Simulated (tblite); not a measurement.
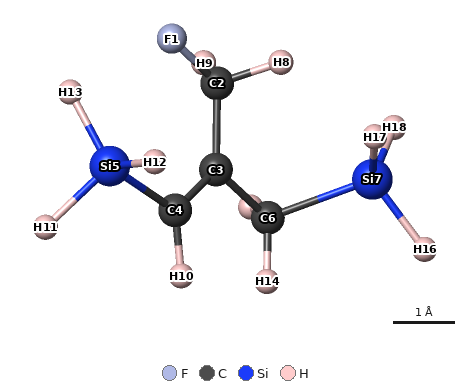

Figure 1. The starting structure (ball-and-stick view, seen at a tilt; atoms are numbered from 1 in the order of the input). Bond lengths as drawn: C–C 1.33 to 1.53 Å, C–F 1.35 Å, C–H 1.09 to 1.14 Å, C–Si 1.81 to 1.88 Å and H–Si 1.42 to 1.50 Å.

Geometry relaxation of C$_{4}$H$_{11}$FSi$_{2}$ (part 1 of 4)

The run: geometry relaxation of C$_{4}$H$_{11}$FSi$_{2}$. Method and program: GFN2-xTB geometry optimisation, gas phase (tblite 0.8.0).

It belongs to a series of runs on one base structure; here: H on C replaced by CH2F.

**Log**
```
step      E/eV     max force
  0    -607.10383    2.908
  1    -607.32217    1.250
  2    -607.37018    0.969
  3    -607.41029    0.488
  4    -607.44912    0.392
  5    -607.46844    0.356
  6    -607.49038    0.341
  7    -607.50990    0.289
  8    -607.52835    0.334
  9    -607.54407    0.269
 10    -607.55661    0.224
 11    -607.56484    0.235
 12    -607.57192    0.253
 13    -607.57925    0.204
 14    -607.58647    0.230
 15    -607.59302    0.232
 16    -607.59788    0.175
 17    -607.60142    0.134
 18    -607.60415    0.134
 19    -607.60651    0.109
 20    -607.60894    0.120
 21    -607.61132    0.118
 22    -607.61347    0.120
 23    -607.61540    0.109
 24    -607.61723    0.111
 25    -607.61913    0.119
 26    -607.62113    0.104
 27    -607.62296    0.107
 28    -607.62449    0.110
 29    -607.62593    0.106
 30    -607.62765    0.100
 31    -607.62997    0.111
 32    -607.63256    0.132
 33    -607.63475    0.102
 34    -607.63650    0.113
 35    -607.63819    0.111
 36    -607.63992    0.092
 37    -607.64163    0.106
 38    -607.64320    0.095
 39    -607.64478    0.113
 40    -607.64674    0.122
 41    -607.64922    0.107
 42    -607.65219    0.136
 43    -607.65582    0.145
 44    -607.66072    0.193
 45    -607.66691    0.199
 46    -607.67235    0.182
 47    -607.66721    0.303
 48    -607.67758    0.100
 49    -607.67895    0.095
 50    -607.68271    0.123
 51    -607.68483    0.125
 52    -607.68961    0.111
 53    -607.69189    0.108
 54    -607.69396    0.089
 55    -607.69596    0.093
 56    -607.69810    0.107
 57    -607.69991    0.103
 58    -607.70140    0.097
 59    -607.70279    0.077
 60    -607.70362    0.073
 61    -607.70530    0.083
 62    -607.70669    0.080
 63    -607.70798    0.073
 64    -607.70889    0.075
 65    -607.70979    0.075
 66    -607.71093    0.082
 67    -607.71238    0.095
 68    -607.71404    0.085
 69    -607.71561    0.097
 70    -607.71673    0.069
 71    -607.71740    0.055
 72    -607.71785    0.050
 73    -607.71817    0.046
 74    -607.71847    0.041
 75    -607.71881    0.050
 76    -607.71926    0.056
 77    -607.71976    0.052
 78    -607.72020    0.048
 79    -607.72053    0.037
 80    -607.72080    0.035
 81    -607.72105    0.029
 82    -607.72127    0.036
 83    -607.72149    0.043
 84    -607.72173    0.040
 85    -607.72205    0.045
 86    -607.72241    0.050
 87    -607.72278    0.047
 88    -607.72315    0.057
 89    -607.72359    0.056
 90    -607.72409    0.045
 91    -607.72452    0.051
 92    -607.72483    0.052
 93    -607.72515    0.051
 94    -607.72561    0.051
 95    -607.72628    0.049
 96    -607.72702    0.053
 97    -607.72759    0.049
 98    -607.72808    0.060
 99    -607.72856    0.049
100    -607.72920    0.041
101    -607.72965    0.037
102    -607.73012    0.044
103    -607.73042    0.045
104    -607.73070    0.048
105    -607.73103    0.057
106    -607.73151    0.054
107    -607.73256    0.060
108    -607.73338    0.060
109    -607.73395    0.054
110    -607.73439    0.043
111    -607.73479    0.053
112    -607.73533    0.073
113    -607.73588    0.075
114    -607.73660    0.072
115    -607.73716    0.066
116    -607.73777    0.052
117    -607.73804    0.038
118    -607.73827    0.039
119    -607.73841    0.027
120    -607.73863    0.026
121    -607.73882    0.027
122    -607.73906    0.025
123    -607.73919    0.022
124    -607.73926    0.015
125    -607.73931    0.016
126    -607.73937    0.018
127    -607.73943    0.019
128    -607.73946    0.018
129    -607.73949    0.012
130    -607.73951    0.009
```

**Trajectory as extended XYZ (Å, eV, eV/Å), 45 of the 131 frames kept, from step=0 to step=130**
```
18
Properties=species:S:1:pos:R:3:forces:R:3 step=0 energy=-607.10383
F     1.1809   -0.0396    2.0309    0.2620   0.0350   0.1520
C     0.0445   -0.3594    1.3779   -2.0310  -0.4720   2.0270
C     0.0592   -0.3843   -0.0643   -0.2580  -0.8640  -2.4570
C     1.0961   -0.0843   -0.8368   -0.9720  -0.3760  -0.5130
Si    2.7391    0.3808   -0.2342    2.0830   0.9720  -0.9280
C    -1.2458   -0.7566   -0.7619    0.3100   0.1940   1.1250
Si   -2.4559    0.5580   -0.1678   -0.8540   0.1750   0.0950
H    -0.7275    0.3902    1.7070    0.5420  -0.2590   0.0090
H    -0.3487   -1.3233    1.8347    0.5780   0.5180  -0.5090
H     0.9329   -0.1512   -1.9174    0.1680   0.0800   0.3860
H     3.6996   -0.1204   -1.2692   -0.2520   0.0750   0.2320
H     2.8512    1.8542   -0.3026   -0.0820  -0.0900   0.0910
H     3.2197   -0.0733    1.0190    0.3420  -0.3540   0.6520
H    -1.1642   -0.6736   -1.8410    0.2950  -0.3310   0.0700
H    -1.5902   -1.7575   -0.4701    0.2210   0.2150  -0.2080
H    -3.2387    0.9445   -1.3290   -0.1530   0.2010  -0.0840
H    -1.7177    1.6945    0.4002   -0.2790   0.0530  -0.1690
H    -3.3433   -0.0922    0.8130    0.0790   0.2290   0.0290
18
Properties=species:S:1:pos:R:3:forces:R:3 step=3 energy=-607.41029
F     1.1753   -0.0432    2.0326   -0.2730  -0.1100  -0.0730
C    -0.0036   -0.3713    1.4080    0.1820  -0.0180  -0.2540
C     0.0489   -0.4213   -0.0993    0.4300   0.0280   0.0420
C     1.0974   -0.0900   -0.8457    0.0350  -0.1360   0.2720
Si    2.8048    0.4094   -0.2644    0.0670  -0.0300   0.2000
C    -1.2516   -0.7484   -0.7396   -0.1450   0.0960   0.0790
Si   -2.4916    0.5672   -0.1651   -0.2020   0.0730  -0.0910
H    -0.7172    0.3917    1.7158   -0.1090   0.1220   0.1530
H    -0.3305   -1.3221    1.8231    0.0190  -0.3210   0.0540
H     0.9399   -0.1481   -1.9176    0.1340   0.0420   0.0330
H     3.6988   -0.1212   -1.2697    0.3260  -0.1320  -0.3390
H     2.8490    1.8612   -0.2989    0.0300   0.3090   0.0280
H     3.2342   -0.0863    1.0377    0.1240  -0.0180  -0.1580
H    -1.1530   -0.6915   -1.8254    0.0760  -0.1890   0.1160
H    -1.5815   -1.7513   -0.4768   -0.0280  -0.0590   0.0140
H    -3.2493    0.9561   -1.3360   -0.2220   0.1840  -0.1490
H    -1.7347    1.6972    0.3905   -0.2830   0.0690  -0.1410
H    -3.3441   -0.0820    0.8192   -0.1610   0.0900   0.2150
18
Properties=species:S:1:pos:R:3:forces:R:3 step=6 energy=-607.49038
F     1.1500   -0.0574    2.0291    0.2210  -0.0110   0.0960
C    -0.0170   -0.3848    1.4001    0.0270  -0.0630   0.2060
C     0.0679   -0.4363   -0.0972   -0.2280   0.2400   0.0800
C     1.1256   -0.1053   -0.8288    0.0780  -0.0380  -0.0090
Si    2.8476    0.4217   -0.2687   -0.0510  -0.0250  -0.1590
C    -1.2626   -0.7372   -0.7211    0.1940  -0.0760  -0.0320
Si   -2.5375    0.5766   -0.1771    0.0190  -0.1520  -0.1090
H    -0.7219    0.3960    1.7331   -0.0220  -0.2930  -0.1340
H    -0.3188   -1.3553    1.8183   -0.0770   0.0300  -0.0860
H     0.9648   -0.1409   -1.9082    0.1640   0.0030   0.2040
H     3.7358   -0.1332   -1.3071    0.0150   0.1280   0.0520
H     2.8530    1.8974   -0.2930    0.0690  -0.1500   0.0090
H     3.2619   -0.0963    1.0287    0.1350   0.0220  -0.1220
H    -1.1391   -0.7238   -1.8021   -0.0390   0.0280  -0.0910
H    -1.5817   -1.7517   -0.4746   -0.0660   0.0630   0.1710
H    -3.2862    0.9868   -1.3584   -0.1370   0.0380   0.0100
H    -1.7841    1.7112    0.3659   -0.2140   0.1100  -0.0880
H    -3.3664   -0.0610    0.8493   -0.0870   0.1460   0.0040
18
Properties=species:S:1:pos:R:3:forces:R:3 step=9 energy=-607.54407
F     1.1583   -0.0729    2.0401    0.0200  -0.0730   0.0700
C    -0.0132   -0.4032    1.4149    0.0990   0.0310  -0.0460
C     0.0677   -0.4109   -0.0840    0.1010  -0.1510  -0.0050
C     1.1500   -0.1236   -0.8030   -0.1620   0.1000   0.1410
Si    2.8703    0.4239   -0.2868    0.1560   0.0120  -0.0640
C    -1.2513   -0.7368   -0.7138   -0.2020   0.0860  -0.0810
Si   -2.5695    0.5645   -0.2035   -0.0080   0.0570   0.0110
H    -0.7339    0.3584    1.7313   -0.0970  -0.0670   0.0930
H    -0.3217   -1.3818    1.8041    0.0340   0.0080  -0.0240
H     1.0085   -0.1361   -1.8755   -0.0070  -0.0710  -0.1300
H     3.7707   -0.1231   -1.3327   -0.1270   0.1960   0.1330
H     2.8679    1.9044   -0.2878    0.0600  -0.2320  -0.0320
H     3.3053   -0.0994    0.9980    0.1290   0.0010  -0.0240
H    -1.1334   -0.7453   -1.7978    0.0060   0.0360  -0.0040
H    -1.5908   -1.7426   -0.4447    0.0920   0.1160   0.1400
H    -3.3367    1.0144   -1.3730   -0.0020  -0.1630   0.1370
H    -1.8589    1.7377    0.3311   -0.1400  -0.0110  -0.0860
H    -3.3980   -0.0213    0.8716    0.0480   0.1240  -0.2300
18
Properties=species:S:1:pos:R:3:forces:R:3 step=12 energy=-607.57192
F     1.1661   -0.0888    2.0537   -0.0950  -0.0420  -0.0200
C    -0.0045   -0.4107    1.4208   -0.0890  -0.0350  -0.0310
C     0.0686   -0.4119   -0.0774    0.0070  -0.0020  -0.0390
C     1.1524   -0.1191   -0.7874    0.0500   0.0480  -0.1490
Si    2.8875    0.4211   -0.2958   -0.1440  -0.0990   0.1830
C    -1.2582   -0.7269   -0.7146    0.0970   0.0470   0.0830
Si   -2.5826    0.5650   -0.2172    0.0460   0.0950  -0.0110
H    -0.7485    0.3289    1.7405    0.0320   0.0200   0.1130
H    -0.3183   -1.3932    1.7940    0.0870  -0.0580   0.0230
H     1.0291   -0.1421   -1.8665   -0.0700  -0.0370  -0.0060
H     3.7772   -0.0959   -1.3354    0.0580   0.0300  -0.1360
H     2.8836    1.8840   -0.2895    0.0460   0.0790  -0.0260
H     3.3435   -0.1005    0.9791    0.1090  -0.0400   0.0590
H    -1.1316   -0.7505   -1.7981   -0.0230   0.0070   0.0520
H    -1.5867   -1.7249   -0.4127    0.0090   0.0390   0.0260
H    -3.3645    1.0071   -1.3664   -0.0830  -0.1410  -0.0610
H    -1.9109    1.7532    0.3045    0.0290   0.1180  -0.0020
H    -3.4109    0.0114    0.8567   -0.0650  -0.0290  -0.0570
18
Properties=species:S:1:pos:R:3:forces:R:3 step=15 energy=-607.59302
F     1.1570   -0.1104    2.0629    0.0600   0.0490  -0.0170
C    -0.0101   -0.4238    1.4212    0.0110  -0.0380   0.0870
C     0.0761   -0.4128   -0.0771   -0.0660   0.2130   0.0640
C     1.1580   -0.1109   -0.7881    0.0070  -0.1180   0.0050
Si    2.8937    0.4081   -0.2833    0.0890   0.0500  -0.0860
C    -1.2551   -0.7102   -0.7040    0.0500  -0.0380   0.0150
Si   -2.5917    0.5818   -0.2309    0.0280   0.0110  -0.0060
H    -0.7570    0.3054    1.7684    0.0590  -0.0500  -0.0330
H    -0.3005   -1.4164    1.7872   -0.0180  -0.0620  -0.0360
H     1.0366   -0.1530   -1.8654   -0.0580   0.0320  -0.0320
H     3.7886   -0.0639   -1.3564   -0.0770   0.0180   0.0220
H     2.9054    1.8763   -0.2942    0.0060   0.0060   0.0380
H     3.3985   -0.1106    0.9743    0.0180  -0.0580   0.0690
H    -1.1328   -0.7561   -1.7865   -0.0380   0.0140   0.0140
H    -1.5808   -1.7010   -0.3790   -0.0720   0.0010  -0.0090
H    -3.4054    0.9769   -1.3725   -0.0480  -0.1110  -0.1310
H    -1.9555    1.7892    0.2781    0.1040   0.1540   0.0150
H    -3.4337    0.0378    0.8337   -0.0560  -0.0720   0.0200
18
Properties=species:S:1:pos:R:3:forces:R:3 step=18 energy=-607.60415
F     1.1596   -0.1155    2.0656    0.0630   0.0190   0.0120
C    -0.0087   -0.4328    1.4281    0.0780   0.0250  -0.0170
C     0.0751   -0.3931   -0.0712    0.0340  -0.0580  -0.0030
C     1.1616   -0.1175   -0.7885    0.0110  -0.0150   0.0740
Si    2.9013    0.4043   -0.2803    0.0260   0.0150   0.0060
C    -1.2515   -0.7030   -0.6967   -0.1120   0.0730   0.0110
Si   -2.5924    0.5948   -0.2371   -0.0690   0.0620   0.0180
H    -0.7557    0.2896    1.7807   -0.0170  -0.0190   0.0260
H    -0.2930   -1.4338    1.7800    0.0150   0.0010  -0.0540
H     1.0311   -0.1552   -1.8674   -0.0220   0.0340   0.0570
H     3.7853   -0.0470   -1.3656   -0.0260  -0.0320  -0.0160
H     2.9167    1.8732   -0.2917   -0.0130  -0.0010   0.0660
H     3.4250   -0.1209    0.9769   -0.0630  -0.0020  -0.0750
H    -1.1378   -0.7557   -1.7798    0.0030   0.0070   0.0200
H    -1.5855   -1.6890   -0.3636   -0.0230   0.0220  -0.0060
H    -3.4271    0.9448   -1.3883    0.0680  -0.0940  -0.0190
H    -1.9638    1.8212    0.2662    0.0020  -0.0370  -0.0680
H    -3.4487    0.0417    0.8210    0.0430   0.0000  -0.0310
18
Properties=species:S:1:pos:R:3:forces:R:3 step=21 energy=-607.61132
F     1.1712   -0.1158    2.0687   -0.0300  -0.0220  -0.0190
C     0.0017   -0.4362    1.4326   -0.0370   0.0000  -0.0110
C     0.0750   -0.3868   -0.0660   -0.0270  -0.0700   0.0090
C     1.1662   -0.1246   -0.7800   -0.0190   0.0690  -0.0330
Si    2.9097    0.4046   -0.2804   -0.1140  -0.0310  -0.0050
C    -1.2608   -0.6885   -0.6889    0.1020   0.0010   0.0330
Si   -2.6019    0.6111   -0.2397    0.0280  -0.0470  -0.0290
H    -0.7551    0.2743    1.7924    0.0330  -0.0140   0.0340
H    -0.2839   -1.4446    1.7662    0.0870   0.0400   0.0060
H     1.0246   -0.1507   -1.8587    0.0300   0.0210   0.0600
H     3.7787   -0.0407   -1.3749    0.0250  -0.0440  -0.0590
H     2.9222    1.8715   -0.2785   -0.0160   0.0300   0.0600
H     3.4338   -0.1298    0.9690   -0.0290  -0.0230  -0.0220
H    -1.1418   -0.7534   -1.7713   -0.0140   0.0440   0.0290
H    -1.5936   -1.6758   -0.3541   -0.0260   0.0650   0.0050
H    -3.4325    0.9080   -1.4049    0.0300  -0.0180  -0.0430
H    -1.9685    1.8397    0.2473   -0.0260  -0.0210  -0.0590
H    -3.4537    0.0439    0.8097    0.0040   0.0210   0.0430
18
Properties=species:S:1:pos:R:3:forces:R:3 step=24 energy=-607.61723
F     1.1782   -0.1209    2.0702   -0.0010   0.0100  -0.0100
C     0.0083   -0.4409    1.4361   -0.0090  -0.0260   0.0410
C     0.0759   -0.3878   -0.0592    0.0100   0.0760   0.0220
C     1.1666   -0.1219   -0.7710   -0.0360   0.0490  -0.0170
Si    2.9084    0.4017   -0.2836    0.0610   0.0260  -0.0410
C    -1.2592   -0.6745   -0.6783    0.0030  -0.0490  -0.0230
Si   -2.6101    0.6189   -0.2482    0.0270  -0.0650  -0.0210
H    -0.7524    0.2560    1.8098    0.0060   0.0230   0.0170
H    -0.2630   -1.4541    1.7550    0.0340  -0.0640   0.0840
H     1.0255   -0.1437   -1.8450   -0.0050   0.0150  -0.1020
H     3.7760   -0.0379   -1.3916   -0.0580   0.0070   0.0340
H     2.9263    1.8718   -0.2572   -0.0200  -0.0340   0.0370
H     3.4423   -0.1424    0.9556   -0.0180  -0.0450   0.0070
H    -1.1460   -0.7461   -1.7594    0.0210   0.0390  -0.0250
H    -1.6050   -1.6538   -0.3403   -0.0250  -0.0250   0.0250
H    -3.4369    0.8717   -1.4266    0.0220   0.0070  -0.0300
H    -1.9841    1.8564    0.2170   -0.0210   0.0160  -0.0380
H    -3.4595    0.0540    0.8051    0.0090   0.0400   0.0420
18
Properties=species:S:1:pos:R:3:forces:R:3 step=27 energy=-607.62296
F     1.1855   -0.1220    2.0696    0.0440   0.0400   0.0320
C     0.0132   -0.4479    1.4447    0.0490  -0.0080  -0.0010
C     0.0759   -0.3804   -0.0511    0.0090   0.0090  -0.0400
C     1.1613   -0.1086   -0.7694    0.0120   0.0150  -0.0270
Si    2.9092    0.4016   -0.2898    0.0030  -0.0030   0.0720
C    -1.2556   -0.6695   -0.6716   -0.0830   0.0000  -0.0150
Si   -2.6120    0.6160   -0.2581   -0.0570   0.0660   0.0120
H    -0.7475    0.2442    1.8283   -0.0140  -0.0220   0.0110
H    -0.2369   -1.4689    1.7596   -0.0160  -0.0160   0.0540
H     1.0234   -0.1332   -1.8459   -0.0520   0.0290  -0.0240
H     3.7639   -0.0382   -1.4029   -0.0200   0.0170  -0.0090
H     2.9249    1.8684   -0.2294    0.0040   0.0000   0.0100
H     3.4410   -0.1614    0.9436   -0.0120  -0.0420  -0.0160
H    -1.1463   -0.7316   -1.7532    0.0510  -0.0450  -0.0210
H    -1.6194   -1.6390   -0.3270    0.0540  -0.0900  -0.0200
H    -3.4313    0.8389   -1.4511    0.0240   0.0020   0.0240
H    -1.9979    1.8697    0.1830   -0.0290  -0.0080  -0.0370
H    -3.4600    0.0683    0.8089    0.0330   0.0550  -0.0050
```

Run time: the GFN2-xTB geometry optimisation behind this (18 atoms in its input) took 1.6 s (wall time) on one thread of Arm Neoverse N1, with a peak memory of 0.18 GiB. The host was shared with other jobs, which can slow a run.
